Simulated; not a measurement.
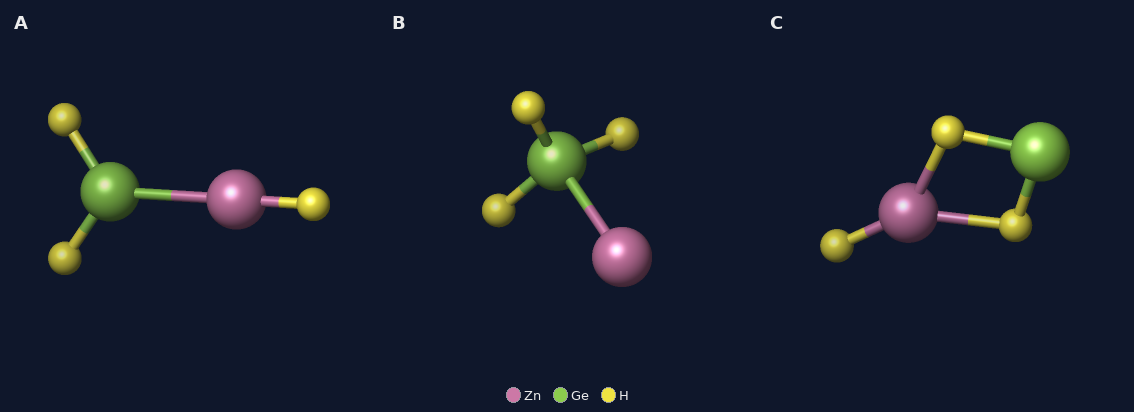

3 stationary structures of one formula. State: charge +1, singlet. Geometries: PBE0-D4/def2-TZVP. Electronic energies: RHF-CCSD(T) (frozen core) with 3s3p of Cu, Zn/def2-TZVPP, without zero-point energy. No frequency run is at hand to confirm each as a minimum.

> Which is lowest in energy, and by how much?

B is lowest; A lies 87.4 kJ/mol above it, C lies 119.7 kJ/mol above it.

Time and hardware: 3 timed runs behind this (inputs of 5 atoms) took 13 to 33 s of wall time each, on 2 threads of Arm Neoverse V1. The hosts were shared, and the program was a development build.
